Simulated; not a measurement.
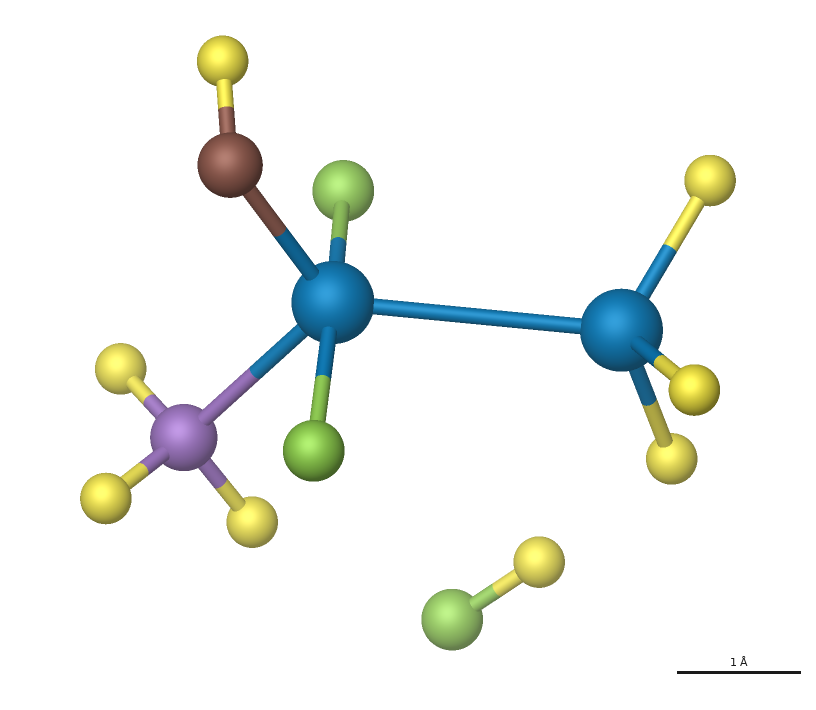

Rendered structure (ball-and-stick style). Every bond is drawn as one stick, whatever its order. Colours: silicon blue, fluorine green, oxygen brown, hydrogen yellow, nitrogen purple.

The computed structure is the end point of a PBE0-D4/def2-TZVP optimisation.

> What is the molecular formula?

F₃H₈NOSi₂, 15 atoms: 3 fluorine, 8 hydrogen, 1 nitrogen, 1 oxygen and 2 silicon. Judged by distances it falls into 2 fragments: F2H7NOSi2, HF.

> Which point group does it belong to?

C1.

> Count the bonded pairs by element.

3 Si–H, 3 N–H, 2 F–Si, 1 Si–Si, 1 O–Si, 1 O–H, 1 N–Si, 1 F–H. Sticks follow a distance rule.

The PBE0-D4/def2-TZVP run behind this (15 atoms in its input) took 64 s of wall time on one NVIDIA H100 GPU, with 4 threads of AMD EPYC 7R13. The host and GPU were shared with other jobs. The program was a development build.
